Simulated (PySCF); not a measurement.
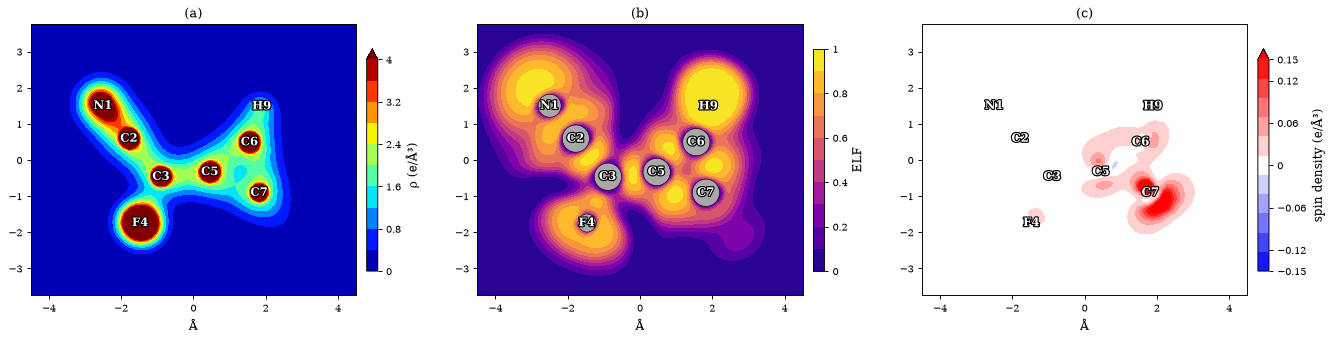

*C$_{5}$HF$_{2}$N (SMILES [N-]=[C]/C(F)=C1C=C\1F) (charge −1, doublet). (a) electron density; (b) electron localisation function; (c) spin density (α minus β) on the plane of atoms C2, C3 and F4. Grey discs cover the atomic cores in the ELF map.*

Geometry: GFN2-xTB.

Method: PySCF, UKS B3LYP, pcH-1 on C F H N, non-relativistic, mean-field spin-orbit, GIAO.

The calculation's input:

```
{"job": {"kind": "epr", "basis": "pcH-1"}, "charge": -1, "multiplicity": 2}
N      2.714149     0.909407     1.238887
C      1.963622     0.343013     0.556459
C      1.045613    -0.313010    -0.234363
F      1.566053    -1.319710    -1.064466
C     -0.277318    -0.017666    -0.283479
C     -1.336300     0.690814     0.226656
C     -1.633979    -0.198589    -0.853255
F     -2.376717    -1.414194    -0.633048
H     -1.651561     1.325929     1.021430
```

Launched as:

```sh
OMP_NUM_THREADS=1 python probes_run.py task.json out
```

What does the map show?

Answer. The section cuts through N, C, F and H sites. C–N (1.16 Å): ρ at the midpoint is about 3.4 e/Å³; the ELF peaks at about 0.85 between the atoms; a multiple bond. C–C (1.36 Å): ρ at the midpoint is about 2.2 e/Å³; the ELF peaks at about 0.95 between the atoms (a covalent bond). C–F (1.40 Å): the density is about 1.9 e/Å³ at the midpoint, with its minimum of 1.5 e/Å³ about 0.5 Å from C; the ELF peaks at about 0.85 between the atoms, as expected for a polar covalent bond. C–H (1.07 Å): ρ at the midpoint is about 2 e/Å³; the ELF climbs to about 1 towards the hydrogen, as it does in any bond to H (a covalent bond by its length). C–C (1.43 Å): ρ at the midpoint is about 1.8 e/Å³; the ELF peaks at about 0.85 between the atoms, as expected for a covalent bond. The ELF also peaks beside F4 and N1, away from the bonds: non-bonding electrons, paired or unpaired. The unpaired spin (1 electron) lies mostly on C7 (about 0.5), C6 (about 0.2) and F8 (about 0.1), in electrons by Hirshfeld's partition.

Time and hardware: the PySCF run behind this (9 atoms in its input) took 37 s on one thread of Arm Neoverse V2, with a peak memory of 0.8 GiB. The host was shared with other jobs, which can slow a run.
